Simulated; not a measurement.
**Run report: CH₄N₂OSi, molecular dynamics (part 1 of 3)**

The run: molecular dynamics of CH₄N₂OSi. Method and program: RKS PBE0-D4/def2-SVP.

It belongs to a series of runs on one base structure; here: dynamics from the highest image of the converged band. Figures and captions count atoms from 1; the log counts them from 0 in places.

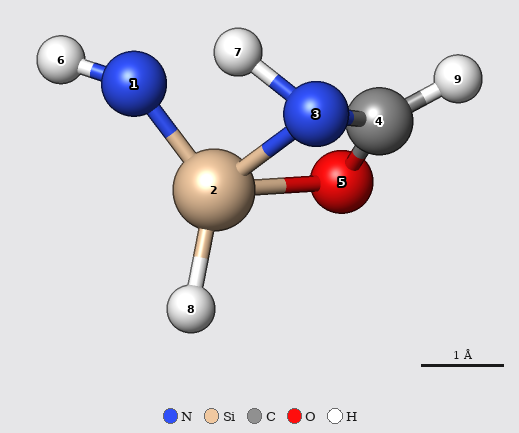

**Figure 1.** The starting structure (ball-and-stick view, seen at a tilt; atoms are numbered from 1 in the order of the input).

## Input
```yaml
crystal:
  periodic: [false, false, false]
  atoms:
    - { symbol: "N", position_ang: [0.42175, 0.613587, 1.463955] }
    - { symbol: Si, position_ang: [-0.355919, -0.541105, 0.61678] }
    - { symbol: "N", position_ang: [0.896844, -0.33771, -0.688891] }
    - { symbol: C, position_ang: [-0.086487, 0.036364, -1.479065] }
    - { symbol: O, position_ang: [-1.271472, -0.080147, -0.975071] }
    - { symbol: H, position_ang: [0.266266, 1.14217, 2.311602] }
    - { symbol: H, position_ang: [1.205786, 0.461738, 0.182261] }
    - { symbol: H, position_ang: [-1.00802, -1.801481, 1.043174] }
    - { symbol: H, position_ang: [0.019752, 0.460284, -2.491844] }
basis:
  gaussian: { orbitals: def2-SVP }
hamiltonian:
  xc: pbe0
  dispersion: d4
md:
  timestep: 0.5
  n_steps: 200
  ensemble: nve
  temperature: 300.0
  initial_velocities: maxwell_boltzmann
  seed: 6704
```

Launched with:
```bash
dft run input.yaml --threads 2 --pin off --max-ram 3072MiB --backend cpu --events-out ev --progress --plain --runs-dir out
```

## Output
```
Engine: dft, x86_64-unknown-linux-gnu
Functional definition: PBE0
  parameter a = 0.25
  parameter kappa = 0.804
  parameter beta = 0.06672455060314922
  exchange = (1 - a)*pbe_x(kappa = kappa, mu = beta*pi^2/3) + a*exact_x
  correlation = pbe_c(beta = beta)
1019 factors; integrals over basis functions are off by at most 3.2e-4 eV
mean field evaluation 1: about -13977.9195 eV, gradient 7.0e1 eV
mean field evaluation 2: about -13945.1173 eV, gradient 1.3e2 eV
mean field evaluation 4: about -13987.7498 eV, gradient 1.1e1 eV
mean field evaluation 8: about -13987.9460 eV, gradient 5.4e-1 eV
mean field evaluation 16: about -13987.9690 eV, gradient 8.8e-5 eV
mean field -13987.96901804 eV, -514.0483800269 hartree, gradient 8.8e-5 eV, S^2 0.000000; 0 other end points of the search recorded, 0 dependent functions left out
the calculation of the forces begins
reference -13987.96904251 eV, -514.0483809262 hartree; 23, 23 occupied and 71, 71 virtual orbitals, 1019 factors
md step     0: t =     0.00 fs  T =   300.0 K  F+E_penalty+E_count = -13988.13300150 eV  E_kin = 0.271446 eV  conserved = -13987.86155550 eV  (28 SCF iters)
these checks for a lower state are left out or cut short: starts, cluster_reference, orbital_swaps, neighbouring_geometries, increment
1019 factors; integrals over basis functions are off by at most 3.4e-4 eV
mean field -13987.96087179 eV, -514.0480806579 hartree, gradient 1.6e-5 eV, S^2 0.000000; 0 other end points of the search recorded, 0 dependent functions left out
the calculation of the forces begins
reference -13987.96089634 eV, -514.0480815602 hartree; 23, 23 occupied and 71, 71 virtual orbitals, 1019 factors
md step     1: t =     0.50 fs  T =   291.2 K  F+E_penalty+E_count = -13988.12488826 eV  E_kin = 0.263439 eV  conserved = -13987.86144886 eV  (32 SCF iters)
[... from here on the SCF iterations and repeated set-up lines of each step are left out, up to the last step ...]
md step     2: t =     1.00 fs  T =   267.0 K  F+E_penalty+E_count = -13988.10259681 eV  E_kin = 0.241559 eV  conserved = -13987.86103798 eV  (32 SCF iters)
md step     3: t =     1.50 fs  T =   234.6 K  F+E_penalty+E_count = -13988.07274379 eV  E_kin = 0.212286 eV  conserved = -13987.86045742 eV  (32 SCF iters)
md step     4: t =     2.00 fs  T =   203.9 K  F+E_penalty+E_count = -13988.04446393 eV  E_kin = 0.184519 eV  conserved = -13987.85994519 eV  (32 SCF iters)
md step     5: t =     2.50 fs  T =   183.5 K  F+E_penalty+E_count = -13988.02572970 eV  E_kin = 0.165996 eV  conserved = -13987.85973391 eV  (33 SCF iters)
md step     6: t =     3.00 fs  T =   176.7 K  F+E_penalty+E_count = -13988.01982306 eV  E_kin = 0.159912 eV  conserved = -13987.85991136 eV  (33 SCF iters)
md step     7: t =     3.50 fs  T =   180.9 K  F+E_penalty+E_count = -13988.02402466 eV  E_kin = 0.163665 eV  conserved = -13987.86035995 eV  (33 SCF iters)
md step     8: t =     4.00 fs  T =   188.5 K  F+E_penalty+E_count = -13988.03137868 eV  E_kin = 0.170542 eV  conserved = -13987.86083645 eV  (33 SCF iters)
md step     9: t =     4.50 fs  T =   191.5 K  F+E_penalty+E_count = -13988.03437734 eV  E_kin = 0.173259 eV  conserved = -13987.86111835 eV  (33 SCF iters)
md step    10: t =     5.00 fs  T =   184.9 K  F+E_penalty+E_count = -13988.02841580 eV  E_kin = 0.167313 eV  conserved = -13987.86110252 eV  (33 SCF iters)
md step    11: t =     5.50 fs  T =   168.7 K  F+E_penalty+E_count = -13988.01347451 eV  E_kin = 0.152652 eV  conserved = -13987.86082220 eV  (33 SCF iters)
md step    12: t =     6.00 fs  T =   147.3 K  F+E_penalty+E_count = -13987.99368464 eV  E_kin = 0.133274 eV  conserved = -13987.86041061 eV  (33 SCF iters)
md step    13: t =     6.50 fs  T =   127.4 K  F+E_penalty+E_count = -13987.97529700 eV  E_kin = 0.115258 eV  conserved = -13987.86003919 eV  (27 SCF iters)
md step    14: t =     7.00 fs  T =   115.1 K  F+E_penalty+E_count = -13987.96402655 eV  E_kin = 0.104182 eV  conserved = -13987.85984467 eV  (26 SCF iters)
md step    15: t =     7.50 fs  T =   113.9 K  F+E_penalty+E_count = -13987.96291974 eV  E_kin = 0.103049 eV  conserved = -13987.85987090 eV  (26 SCF iters)
md step    16: t =     8.00 fs  T =   123.3 K  F+E_penalty+E_count = -13987.97161968 eV  E_kin = 0.111553 eV  conserved = -13987.86006671 eV  (27 SCF iters)
md step    17: t =     8.50 fs  T =   140.1 K  F+E_penalty+E_count = -13987.98708989 eV  E_kin = 0.126753 eV  conserved = -13987.86033664 eV  (33 SCF iters)
md step    18: t =     9.00 fs  T =   159.7 K  F+E_penalty+E_count = -13988.00506004 eV  E_kin = 0.144459 eV  conserved = -13987.86060138 eV  (29 SCF iters)
md step    19: t =     9.50 fs  T =   177.4 K  F+E_penalty+E_count = -13988.02130123 eV  E_kin = 0.160481 eV  conserved = -13987.86081996 eV  (33 SCF iters)
md step    20: t =    10.00 fs  T =   189.4 K  F+E_penalty+E_count = -13988.03234992 eV  E_kin = 0.171376 eV  conserved = -13987.86097360 eV  (33 SCF iters)
md step    21: t =    10.50 fs  T =   193.2 K  F+E_penalty+E_count = -13988.03587983 eV  E_kin = 0.174842 eV  conserved = -13987.86103762 eV  (33 SCF iters)
md step    22: t =    11.00 fs  T =   188.0 K  F+E_penalty+E_count = -13988.03110064 eV  E_kin = 0.170124 eV  conserved = -13987.86097615 eV  (33 SCF iters)
md step    23: t =    11.50 fs  T =   175.2 K  F+E_penalty+E_count = -13988.01925470 eV  E_kin = 0.158484 eV  conserved = -13987.86077025 eV  (33 SCF iters)
md step    24: t =    12.00 fs  T =   158.4 K  F+E_penalty+E_count = -13988.00379181 eV  E_kin = 0.143326 eV  conserved = -13987.86046538 eV  (33 SCF iters)
md step    25: t =    12.50 fs  T =   143.0 K  F+E_penalty+E_count = -13987.98957008 eV  E_kin = 0.129382 eV  conserved = -13987.86018761 eV  (33 SCF iters)
md step    26: t =    13.00 fs  T =   133.5 K  F+E_penalty+E_count = -13987.98091466 eV  E_kin = 0.120830 eV  conserved = -13987.86008468 eV  (33 SCF iters)
md step    27: t =    13.50 fs  T =   131.8 K  F+E_penalty+E_count = -13987.97944229 eV  E_kin = 0.119228 eV  conserved = -13987.86021427 eV  (33 SCF iters)
md step    28: t =    14.00 fs  T =   135.7 K  F+E_penalty+E_count = -13987.98324459 eV  E_kin = 0.122760 eV  conserved = -13987.86048482 eV  (33 SCF iters)
md step    29: t =    14.50 fs  T =   140.9 K  F+E_penalty+E_count = -13987.98824368 eV  E_kin = 0.127522 eV  conserved = -13987.86072177 eV  (33 SCF iters)
md step    30: t =    15.00 fs  T =   143.6 K  F+E_penalty+E_count = -13987.99075085 eV  E_kin = 0.129946 eV  conserved = -13987.86080478 eV  (33 SCF iters)
md step    31: t =    15.50 fs  T =   142.1 K  F+E_penalty+E_count = -13987.98927935 eV  E_kin = 0.128539 eV  conserved = -13987.86074004 eV  (33 SCF iters)
md step    32: t =    16.00 fs  T =   137.0 K  F+E_penalty+E_count = -13987.98453913 eV  E_kin = 0.123923 eV  conserved = -13987.86061613 eV  (33 SCF iters)
md step    33: t =    16.50 fs  T =   130.1 K  F+E_penalty+E_count = -13987.97820782 eV  E_kin = 0.117700 eV  conserved = -13987.86050832 eV  (33 SCF iters)
md step    34: t =    17.00 fs  T =   123.1 K  F+E_penalty+E_count = -13987.97183218 eV  E_kin = 0.111402 eV  conserved = -13987.86042986 eV  (33 SCF iters)
md step    35: t =    17.50 fs  T =   117.4 K  F+E_penalty+E_count = -13987.96658837 eV  E_kin = 0.106232 eV  conserved = -13987.86035594 eV  (33 SCF iters)
md step    36: t =    18.00 fs  T =   114.2 K  F+E_penalty+E_count = -13987.96360000 eV  E_kin = 0.103328 eV  conserved = -13987.86027232 eV  (30 SCF iters)
md step    37: t =    18.50 fs  T =   114.9 K  F+E_penalty+E_count = -13987.96412206 eV  E_kin = 0.103924 eV  conserved = -13987.86019851 eV  (33 SCF iters)
md step    38: t =    19.00 fs  T =   120.5 K  F+E_penalty+E_count = -13987.96923720 eV  E_kin = 0.109060 eV  conserved = -13987.86017671 eV  (33 SCF iters)
md step    39: t =    19.50 fs  T =   131.5 K  F+E_penalty+E_count = -13987.97921361 eV  E_kin = 0.118968 eV  conserved = -13987.86024548 eV  (32 SCF iters)
md step    40: t =    20.00 fs  T =   146.4 K  F+E_penalty+E_count = -13987.99292420 eV  E_kin = 0.132509 eV  conserved = -13987.86041551 eV  (33 SCF iters)
md step    41: t =    20.50 fs  T =   162.5 K  F+E_penalty+E_count = -13988.00770399 eV  E_kin = 0.147049 eV  conserved = -13987.86065539 eV  (33 SCF iters)
md step    42: t =    21.00 fs  T =   175.7 K  F+E_penalty+E_count = -13988.01986754 eV  E_kin = 0.158977 eV  conserved = -13987.86089046 eV  (33 SCF iters)
md step    43: t =    21.50 fs  T =   182.2 K  F+E_penalty+E_count = -13988.02589275 eV  E_kin = 0.164873 eV  conserved = -13987.86101948 eV  (33 SCF iters)
md step    44: t =    22.00 fs  T =   180.2 K  F+E_penalty+E_count = -13988.02398161 eV  E_kin = 0.163026 eV  conserved = -13987.86095536 eV  (33 SCF iters)
md step    45: t =    22.50 fs  T =   170.9 K  F+E_penalty+E_count = -13988.01535408 eV  E_kin = 0.154673 eV  conserved = -13987.86068146 eV  (33 SCF iters)
md step    46: t =    23.00 fs  T =   159.3 K  F+E_penalty+E_count = -13988.00443500 eV  E_kin = 0.144145 eV  conserved = -13987.86028958 eV  (33 SCF iters)
md step    47: t =    23.50 fs  T =   151.9 K  F+E_penalty+E_count = -13987.99740903 eV  E_kin = 0.137453 eV  conserved = -13987.85995554 eV  (32 SCF iters)
md step    48: t =    24.00 fs  T =   154.4 K  F+E_penalty+E_count = -13987.99954249 eV  E_kin = 0.139694 eV  conserved = -13987.85984837 eV  (33 SCF iters)
md step    49: t =    24.50 fs  T =   168.7 K  F+E_penalty+E_count = -13988.01263261 eV  E_kin = 0.152604 eV  conserved = -13987.86002847 eV  (33 SCF iters)
md step    50: t =    25.00 fs  T =   191.9 K  F+E_penalty+E_count = -13988.03407775 eV  E_kin = 0.173664 eV  conserved = -13987.86041414 eV  (33 SCF iters)
md step    51: t =    25.50 fs  T =   218.0 K  F+E_penalty+E_count = -13988.05811048 eV  E_kin = 0.197283 eV  conserved = -13987.86082741 eV  (33 SCF iters)
md step    52: t =    26.00 fs  T =   240.3 K  F+E_penalty+E_count = -13988.07851273 eV  E_kin = 0.217429 eV  conserved = -13987.86108401 eV  (34 SCF iters)
md step    53: t =    26.50 fs  T =   254.6 K  F+E_penalty+E_count = -13988.09146604 eV  E_kin = 0.230397 eV  conserved = -13987.86106876 eV  (33 SCF iters)
md step    54: t =    27.00 fs  T =   261.5 K  F+E_penalty+E_count = -13988.09734574 eV  E_kin = 0.236572 eV  conserved = -13987.86077327 eV  (32 SCF iters)
md step    55: t =    27.50 fs  T =   265.9 K  F+E_penalty+E_count = -13988.10084470 eV  E_kin = 0.240548 eV  conserved = -13987.86029679 eV  (29 SCF iters)
md step    56: t =    28.00 fs  T =   275.8 K  F+E_penalty+E_count = -13988.10940740 eV  E_kin = 0.249590 eV  conserved = -13987.85981775 eV  (33 SCF iters)
md step    57: t =    28.50 fs  T =   299.4 K  F+E_penalty+E_count = -13988.13045087 eV  E_kin = 0.270916 eV  conserved = -13987.85953536 eV  (33 SCF iters)
md step    58: t =    29.00 fs  T =   341.2 K  F+E_penalty+E_count = -13988.16832520 eV  E_kin = 0.308740 eV  conserved = -13987.85958551 eV  (33 SCF iters)
md step    59: t =    29.50 fs  T =   400.4 K  F+E_penalty+E_count = -13988.22228731 eV  E_kin = 0.362314 eV  conserved = -13987.85997332 eV  (32 SCF iters)
md step    60: t =    30.00 fs  T =   470.7 K  F+E_penalty+E_count = -13988.28646112 eV  E_kin = 0.425888 eV  conserved = -13987.86057301 eV  (32 SCF iters, 3 dispersion substeps)
md step    61: t =    30.50 fs  T =   542.2 K  F+E_penalty+E_count = -13988.35177360 eV  E_kin = 0.490580 eV  conserved = -13987.86119336 eV  (32 SCF iters, 3 dispersion substeps)
md step    62: t =    31.00 fs  T =   604.8 K  F+E_penalty+E_count = -13988.40891002 eV  E_kin = 0.547257 eV  conserved = -13987.86165343 eV  (32 SCF iters, 3 dispersion substeps)
md step    63: t =    31.50 fs  T =   651.3 K  F+E_penalty+E_count = -13988.45115045 eV  E_kin = 0.589325 eV  conserved = -13987.86182514 eV  (32 SCF iters, 3 dispersion substeps)
md step    64: t =    32.00 fs  T =   679.4 K  F+E_penalty+E_count = -13988.47639159 eV  E_kin = 0.614742 eV  conserved = -13987.86165001 eV  (32 SCF iters, 3 dispersion substeps)
md step    65: t =    32.50 fs  T =   692.8 K  F+E_penalty+E_count = -13988.48802581 eV  E_kin = 0.626867 eV  conserved = -13987.86115905 eV  (32 SCF iters, 3 dispersion substeps)
md step    66: t =    33.00 fs  T =   700.5 K  F+E_penalty+E_count = -13988.49434558 eV  E_kin = 0.633849 eV  conserved = -13987.86049691 eV  (32 SCF iters, 3 dispersion substeps)
md step    67: t =    33.50 fs  T =   714.2 K  F+E_penalty+E_count = -13988.50616930 eV  E_kin = 0.646261 eV  conserved = -13987.85990793 eV  (32 SCF iters, 3 dispersion substeps)
md step    68: t =    34.00 fs  T =   744.2 K  F+E_penalty+E_count = -13988.53300391 eV  E_kin = 0.673359 eV  conserved = -13987.85964459 eV  (32 SCF iters, 3 dispersion substeps)
md step    69: t =    34.50 fs  T =   795.0 K  F+E_penalty+E_count = -13988.57916296 eV  E_kin = 0.719329 eV  conserved = -13987.85983432 eV  (32 SCF iters, 3 dispersion substeps)
md step    70: t =    35.00 fs  T =   863.6 K  F+E_penalty+E_count = -13988.64183198 eV  E_kin = 0.781435 eV  conserved = -13987.86039689 eV  (32 SCF iters, 3 dispersion substeps)
md step    71: t =    35.50 fs  T =   940.7 K  F+E_penalty+E_count = -13988.71226115 eV  E_kin = 0.851174 eV  conserved = -13987.86108742 eV  (32 SCF iters, 3 dispersion substeps)
md step    72: t =    36.00 fs  T =  1014.4 K  F+E_penalty+E_count = -13988.77947001 eV  E_kin = 0.917847 eV  conserved = -13987.86162252 eV  (32 SCF iters, 3 dispersion substeps)
md step    73: t =    36.50 fs  T =  1075.1 K  F+E_penalty+E_count = -13988.83459476 eV  E_kin = 0.972797 eV  conserved = -13987.86179820 eV  (32 SCF iters, 3 dispersion substeps)
md step    74: t =    37.00 fs  T =  1119.0 K  F+E_penalty+E_count = -13988.87407152 eV  E_kin = 1.012517 eV  conserved = -13987.86155465 eV  (28 SCF iters, 3 dispersion substeps)
md step    75: t =    37.50 fs  T =  1149.0 K  F+E_penalty+E_count = -13988.90062051 eV  E_kin = 1.039619 eV  conserved = -13987.86100149 eV  (32 SCF iters, 3 dispersion substeps)
md step    76: t =    38.00 fs  T =  1172.9 K  F+E_penalty+E_count = -13988.92166280 eV  E_kin = 1.061262 eV  conserved = -13987.86040091 eV  (31 SCF iters, 3 dispersion substeps)
md step    77: t =    38.50 fs  T =  1199.7 K  F+E_penalty+E_count = -13988.94552984 eV  E_kin = 1.085468 eV  conserved = -13987.86006185 eV  (30 SCF iters, 3 dispersion substeps)
md step    78: t =    39.00 fs  T =  1234.4 K  F+E_penalty+E_count = -13988.97707585 eV  E_kin = 1.116916 eV  conserved = -13987.86015988 eV  (31 SCF iters, 3 dispersion substeps)
md step    79: t =    39.50 fs  T =  1276.1 K  F+E_penalty+E_count = -13989.01521738 eV  E_kin = 1.154597 eV  conserved = -13987.86062085 eV  (31 SCF iters, 3 dispersion substeps)
md step    80: t =    40.00 fs  T =  1318.3 K  F+E_penalty+E_count = -13989.05397491 eV  E_kin = 1.192789 eV  conserved = -13987.86118556 eV  (31 SCF iters, 3 dispersion substeps)
md step    81: t =    40.50 fs  T =  1353.3 K  F+E_penalty+E_count = -13989.08609773 eV  E_kin = 1.224502 eV  conserved = -13987.86159590 eV  (31 SCF iters, 3 dispersion substeps)
md step    82: t =    41.00 fs  T =  1375.9 K  F+E_penalty+E_count = -13989.10670903 eV  E_kin = 1.244979 eV  conserved = -13987.86172959 eV  (31 SCF iters, 3 dispersion substeps)
md step    83: t =    41.50 fs  T =  1385.3 K  F+E_penalty+E_count = -13989.11504913 eV  E_kin = 1.253440 eV  conserved = -13987.86160954 eV  (31 SCF iters, 3 dispersion substeps)
md step    84: t =    42.00 fs  T =  1384.5 K  F+E_penalty+E_count = -13989.11409883 eV  E_kin = 1.252757 eV  conserved = -13987.86134181 eV  (31 SCF iters, 3 dispersion substeps)
md step    85: t =    42.50 fs  T =  1379.2 K  F+E_penalty+E_count = -13989.10894543 eV  E_kin = 1.247900 eV  conserved = -13987.86104551 eV  (32 SCF iters, 3 dispersion substeps)
md step    86: t =    43.00 fs  T =  1375.0 K  F+E_penalty+E_count = -13989.10492642 eV  E_kin = 1.244121 eV  conserved = -13987.86080509 eV  (32 SCF iters, 3 dispersion substeps)
md step    87: t =    43.50 fs  T =  1376.6 K  F+E_penalty+E_count = -13989.10625875 eV  E_kin = 1.245597 eV  conserved = -13987.86066161 eV  (32 SCF iters, 3 dispersion substeps)
md step    88: t =    44.00 fs  T =  1386.6 K  F+E_penalty+E_count = -13989.11530167 eV  E_kin = 1.254661 eV  conserved = -13987.86064097 eV  (30 SCF iters, 3 dispersion substeps)
md step    89: t =    44.50 fs  T =  1405.1 K  F+E_penalty+E_count = -13989.13210695 eV  E_kin = 1.271334 eV  conserved = -13987.86077271 eV  (31 SCF iters, 3 dispersion substeps)
md step    90: t =    45.00 fs  T =  1428.9 K  F+E_penalty+E_count = -13989.15399611 eV  E_kin = 1.292930 eV  conserved = -13987.86106620 eV  (32 SCF iters, 3 dispersion substeps)
md step    91: t =    45.50 fs  T =  1452.3 K  F+E_penalty+E_count = -13989.17553906 eV  E_kin = 1.314090 eV  conserved = -13987.86144945 eV  (32 SCF iters, 3 dispersion substeps)
md step    92: t =    46.00 fs  T =  1467.7 K  F+E_penalty+E_count = -13989.18975076 eV  E_kin = 1.327997 eV  conserved = -13987.86175384 eV  (29 SCF iters, 3 dispersion substeps)
md step    93: t =    46.50 fs  T =  1468.7 K  F+E_penalty+E_count = -13989.19069548 eV  E_kin = 1.328906 eV  conserved = -13987.86178909 eV  (32 SCF iters, 3 dispersion substeps)
md step    94: t =    47.00 fs  T =  1453.2 K  F+E_penalty+E_count = -13989.17636799 eV  E_kin = 1.314884 eV  conserved = -13987.86148409 eV  (32 SCF iters, 3 dispersion substeps)
md step    95: t =    47.50 fs  T =  1424.4 K  F+E_penalty+E_count = -13989.14984214 eV  E_kin = 1.288863 eV  conserved = -13987.86097915 eV  (32 SCF iters, 3 dispersion substeps)
md step    96: t =    48.00 fs  T =  1389.0 K  F+E_penalty+E_count = -13989.11738555 eV  E_kin = 1.256823 eV  conserved = -13987.86056293 eV  (32 SCF iters, 3 dispersion substeps)
md step    97: t =    48.50 fs  T =  1352.8 K  F+E_penalty+E_count = -13989.08446065 eV  E_kin = 1.224001 eV  conserved = -13987.86045993 eV  (32 SCF iters, 3 dispersion substeps)
md step    98: t =    49.00 fs  T =  1317.3 K  F+E_penalty+E_count = -13989.05256717 eV  E_kin = 1.191915 eV  conserved = -13987.86065211 eV  (33 SCF iters, 3 dispersion substeps)
md step    99: t =    49.50 fs  T =  1280.3 K  F+E_penalty+E_count = -13989.01939770 eV  E_kin = 1.158483 eV  conserved = -13987.86091472 eV  (32 SCF iters, 3 dispersion substeps)
md step   100: t =    50.00 fs  T =  1238.8 K  F+E_penalty+E_count = -13988.98187561 eV  E_kin = 1.120861 eV  conserved = -13987.86101475 eV  (32 SCF iters, 3 dispersion substeps)
md step   101: t =    50.50 fs  T =  1192.0 K  F+E_penalty+E_count = -13988.93937287 eV  E_kin = 1.078503 eV  conserved = -13987.86086980 eV  (33 SCF iters, 3 dispersion substeps)
md step   102: t =    51.00 fs  T =  1143.1 K  F+E_penalty+E_count = -13988.89483181 eV  E_kin = 1.034267 eV  conserved = -13987.86056500 eV  (32 SCF iters, 3 dispersion substeps)
md step   103: t =    51.50 fs  T =  1097.7 K  F+E_penalty+E_count = -13988.85346510 eV  E_kin = 0.993195 eV  conserved = -13987.86027003 eV  (33 SCF iters, 3 dispersion substeps)
md step   104: t =    52.00 fs  T =  1061.0 K  F+E_penalty+E_count = -13988.82018809 eV  E_kin = 0.960053 eV  conserved = -13987.86013519 eV  (33 SCF iters, 3 dispersion substeps)
md step   105: t =    52.50 fs  T =  1035.7 K  F+E_penalty+E_count = -13988.79732356 eV  E_kin = 0.937105 eV  conserved = -13987.86021892 eV  (33 SCF iters, 3 dispersion substeps)
md step   106: t =    53.00 fs  T =  1020.3 K  F+E_penalty+E_count = -13988.78370133 eV  E_kin = 0.923231 eV  conserved = -13987.86047008 eV  (33 SCF iters, 3 dispersion substeps)
md step   107: t =    53.50 fs  T =  1010.9 K  F+E_penalty+E_count = -13988.77542526 eV  E_kin = 0.914654 eV  conserved = -13987.86077085 eV  (33 SCF iters, 3 dispersion substeps)
```

Cost: the PBE0-D4/def2-SVP dynamics run behind this (9 atoms in its input) took 5.9 min on 2 threads of Intel Xeon Platinum 8488C (Sapphire Rapids), with a peak memory of 0.2 GiB. The host was shared, so the time is rough. The program was a development build.
